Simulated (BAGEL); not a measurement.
# C2H3BF (SMILES C=[C]BF) at UHF/def2-SVPD (density fitting with qzvpp-jkfit)

What is the vertical electron affinity of C2H3BF at UHF/def2-SVPD (density fitting with qzvpp-jkfit)? 

The results are computed with BAGEL 1.2.2.

2 further runs of the same task are left out: 1 that didn't finish, 1 set aside as unsound or not needed. Runs told in other sessions of the task aren't counted.

### Step 1. Starting point

C2H3BF: 7 atoms, total charge 0, spin state doublet. As SMILES, `C=[C]BF`. Geometry: relaxed at GFN2-xTB.

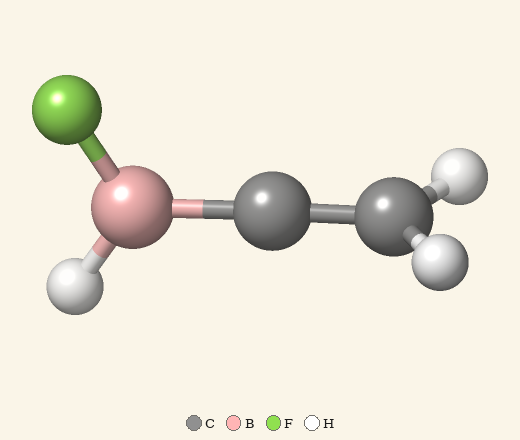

Viewed from a chosen angle; carbon grey, boron pink, fluorine green, hydrogen white.

### Step 2. A single-point energy at UHF/def2-SVPD (density fitting with qzvpp-jkfit)

Input file calc.json:

```json
{ "bagel" : [

{
  "title" : "molecule",
  "basis" : "def2-svpd.json",
  "df_basis" : "qzvpp-jkfit",
  "angstrom" : true,
  "geometry" : [
    { "atom" : "C", "xyz" : [      -0.739240,       1.166810,       0.113650 ] },
    { "atom" : "C", "xyz" : [      -0.055700,       0.085330,       0.002100 ] },
    { "atom" : "B", "xyz" : [       0.727900,      -1.161970,      -0.160850 ] },
    { "atom" : "F", "xyz" : [       1.279660,      -1.738220,       0.911270 ] },
    { "atom" : "H", "xyz" : [      -0.299040,       2.156100,       0.042360 ] },
    { "atom" : "H", "xyz" : [      -1.809590,       1.177770,       0.290350 ] },
    { "atom" : "H", "xyz" : [       0.896010,      -1.685820,      -1.198900 ] }
  ]
},

{ "title" : "uhf", "nopen" : 1 },

{ "title" : "print", "file" : "orbitals.molden", "orbitals" : true }

]}
```

The basis set def2-SVPD is read from a file made from the Basis Set Exchange's data (not shown).

Run with:

```sh
$ BAGEL_NUM_THREADS=1 BAGEL calc.json > calc.out
```

What it wrote:

```text
* using 1 threads per process

  ===============================================================
  ===============================================================

  *** Geometry ***

  { "atom" : "C", "xyz" : [     -1.396961,      2.204951,      0.214767 ] },
  { "atom" : "C", "xyz" : [     -0.105258,      0.161250,      0.003968 ] },
  { "atom" : "B", "xyz" : [      1.375532,     -2.195805,     -0.303962 ] },
  { "atom" : "F", "xyz" : [      2.418207,     -3.284760,      1.722051 ] },
  { "atom" : "H", "xyz" : [     -0.565104,      4.074438,      0.080049 ] },
  { "atom" : "H", "xyz" : [     -3.419629,      2.225663,      0.548682 ] },
  { "atom" : "H", "xyz" : [      1.693214,     -3.185738,     -2.265593 ] },

  Number of auxiliary basis functions:      356

  Since a DF basis is specified, we compute 2- and 3-index integrals:
    o Being stored without compression. Storage requirement is 0.033 GB

  Number of basis functions:      107
  Number of electrons      :       29

    * METHOD: MOLECULE                             0.14

  *** Open-shell HF ***

  === Nuclear Repulsion ===
    88.6173055221

      * DIIS with orbital gradients will be used.

  === UHF iteration (def2-svpd.json) ===
      0       -201.19195828          0.03641341           0.09
      1       -201.35378864          0.02537442           0.09
      2       -201.40537291          0.01464857           0.09
      3       -201.43676517          0.00163436           0.09
      4       -201.43802087          0.00056995           0.10
      5       -201.43845598          0.00029039           0.10
      6       -201.43882931          0.00010950           0.09
      7       -201.43908039          0.00005702           0.10
      8       -201.43927510          0.00003726           0.09
      9       -201.43952240          0.00002865           0.10
     10       -201.43968821          0.00002668           0.10
     11       -201.43975065          0.00002597           0.10
     12       -201.44007401          0.00002870           0.10
     13       -201.43961454          0.00004118           0.10
     14       -201.44034626          0.00005571           0.09
     15       -201.44027592          0.00004372           0.09
     16       -201.44034097          0.00001687           0.09
     17       -201.44035650          0.00000220           0.10
     18       -201.44035573          0.00000498           0.09
     19       -201.44035675          0.00000038           0.09
     20       -201.44035675          0.00000013           0.10
     21       -201.44035675          0.00000007           0.10
     22       -201.44035675          0.00000006           0.10
     23       -201.44035675          0.00000005           0.09
     24       -201.44035675          0.00000005           0.10
     25       -201.44035675          0.00000004           0.10
     26       -201.44035676          0.00000002           0.09
     27       -201.44035676          0.00000001           0.09
    * SCF iteration converged.

    * S^2 (UHF) is 0.8811

    * Permanent dipole moment:
           (    0.458329,    -0.624204,     0.321740) a.u.

    * METHOD: UHF                                  2.81

    * METHOD: PRINT                                0.02

  ===============================================================
```

Wall time 3.3 s (1 thread of Arm Neoverse V2, shared host); peak memory 0.11 GiB.

### Step 3. The singlet anion at the same level

Input file input.json:

```json
{ "bagel" : [

{
  "title" : "molecule",
  "basis" : "def2-svpd.json",
  "df_basis" : "qzvpp-jkfit",
  "angstrom" : true,
  "geometry" : [
    { "atom" : "C", "xyz" : [      -0.739240,       1.166810,       0.113650 ] },
    { "atom" : "C", "xyz" : [      -0.055700,       0.085330,       0.002100 ] },
    { "atom" : "B", "xyz" : [       0.727900,      -1.161970,      -0.160850 ] },
    { "atom" : "F", "xyz" : [       1.279660,      -1.738220,       0.911270 ] },
    { "atom" : "H", "xyz" : [      -0.299040,       2.156100,       0.042360 ] },
    { "atom" : "H", "xyz" : [      -1.809590,       1.177770,       0.290350 ] },
    { "atom" : "H", "xyz" : [       0.896010,      -1.685820,      -1.198900 ] }
  ]
},

{ "title" : "hf", "charge" : -1 },

{ "title" : "print", "file" : "orbitals.molden", "orbitals" : true }

]}
```

The basis set def2-SVPD is read from a file made from the Basis Set Exchange's data (not shown).

Run with:

```sh
$ BAGEL_NUM_THREADS=1 BAGEL input.json > input.out
```

What it wrote:

```text
* using 1 threads per process

  ===============================================================
  ===============================================================

  *** Geometry ***

  { "atom" : "C", "xyz" : [     -1.396961,      2.204951,      0.214767 ] },
  { "atom" : "C", "xyz" : [     -0.105258,      0.161250,      0.003968 ] },
  { "atom" : "B", "xyz" : [      1.375532,     -2.195805,     -0.303962 ] },
  { "atom" : "F", "xyz" : [      2.418207,     -3.284760,      1.722051 ] },
  { "atom" : "H", "xyz" : [     -0.565104,      4.074438,      0.080049 ] },
  { "atom" : "H", "xyz" : [     -3.419629,      2.225663,      0.548682 ] },
  { "atom" : "H", "xyz" : [      1.693214,     -3.185738,     -2.265593 ] },

  Number of auxiliary basis functions:      356

  Since a DF basis is specified, we compute 2- and 3-index integrals:
    o Being stored without compression. Storage requirement is 0.033 GB

  Number of basis functions:      107
  Number of electrons      :       29

    * METHOD: MOLECULE                             0.14

  *** RHF ***

  === Nuclear Repulsion ===
    88.6173055221

      * DIIS with orbital gradients will be used.

  === RHF iteration (def2-svpd.json) ===
      0       -201.14425731          0.02123616           0.04
      1       -201.35186999          0.01367789           0.05
      2       -201.44039385          0.00174525           0.05
      3       -201.44240699          0.00058672           0.04
      4       -201.44260260          0.00014771           0.05
      5       -201.44261995          0.00005785           0.05
      6       -201.44262321          0.00002438           0.05
      7       -201.44262399          0.00000578           0.05
      8       -201.44262402          0.00000295           0.04
      9       -201.44262403          0.00000092           0.05
     10       -201.44262403          0.00000038           0.05
     11       -201.44262403          0.00000011           0.04
     12       -201.44262403          0.00000004           0.05
     13       -201.44262403          0.00000002           0.04
     14       -201.44262403          0.00000001           0.05
    * SCF iteration converged.

    * Permanent dipole moment:
           (   -0.094309,     0.074328,    -0.275594) a.u.

    * METHOD: HF                                   0.83

    * METHOD: PRINT                                0.02

  ===============================================================
```

Run time: 1.2 s. Hardware: 1 thread of Arm Neoverse V2, shared host; peak memory 0.1 GiB.

### Step 4. Summary of results

Level: UHF/def2-SVPD (density fitting with qzvpp-jkfit).

```
                                                            quantity          value
                                        doublet C2H3BF: total energy  -201.44036 Eh
                                       doublet C2H3BF: dipole moment         2.13 D
                                                doublet C2H3BF: ⟨S²⟩          0.881
                                         singlet anion: total energy  -201.44262 Eh
                                          singlet anion: HOMO energy       -1.65 eV
                                          singlet anion: LUMO energy        6.06 eV
singlet anion: HOMO–LUMO gap (to an unbound level, set by the basis)        7.71 eV
                   vertical electron affinity (to the singlet anion)       0.062 eV
```

In words: At fixed nuclei the extra electron is bound by 0.06 eV (6.0 kJ/mol). ⟨S²⟩ (doublet C2H3BF) is 0.88 where a pure doublet has 0.75: the reference is spin-contaminated.
